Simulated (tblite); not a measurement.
# C6H6F3O: the cost of one run

Computed with tblite 0.8.0 and PySCF 2.14.0, with density-fitted response routines of our own, on a single molecule in the gas phase. Atoms count from 0, in the outputs and in this text.

## 1. The molecule as given

16 atoms, charge 0, multiplicity 2; geometry from: force field or distance geometry start.

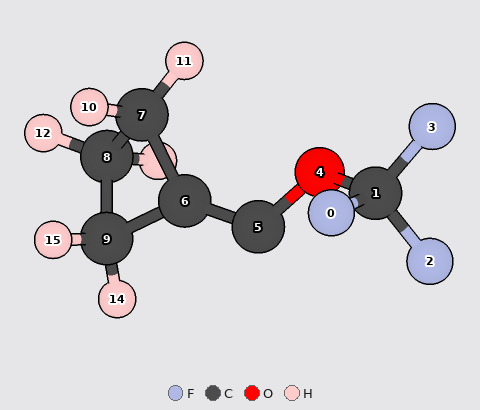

As it starts; fluorine light blue, carbon dark grey, oxygen red, hydrogen pink, atoms numbered.

## 2. Geometry optimisation with GFN2-xTB

The job: settings as JSON, then the geometry in Å.

```
{"job": {"kind": "relax", "xc": "GFN2-xTB", "basis": "xTB"}, "charge": 0, "multiplicity": 2}
F      3.228500    -1.354900    -0.661100
C      3.188000    -0.117200    -0.056800
F      3.713800     0.829500    -0.928500
F      4.113100    -0.146400     0.986200
O      1.898300     0.208300     0.374400
C      0.797200     0.338100    -0.450200
C     -0.440000     0.071300    -0.081700
C     -1.094900    -0.413400     1.185700
C     -2.247700     0.491100     0.749600
C     -1.814500     0.088900    -0.659200
H     -1.374700    -1.486100     1.061200
H     -0.614900    -0.123800     2.107400
H     -3.248800     0.155500     1.060000
H     -2.009700     1.577500     0.933800
H     -1.992300     0.850400    -1.442200
H     -2.108900    -0.960000    -0.922500
```

Command:

```
$ OMP_NUM_THREADS=1 python probes_run.py task.json out
```

This one command runs all jobs of the session in turn.

Q: Estimate the wall time of this first job on 1 thread of Arm Neoverse N1, shared host.

About 2 s.
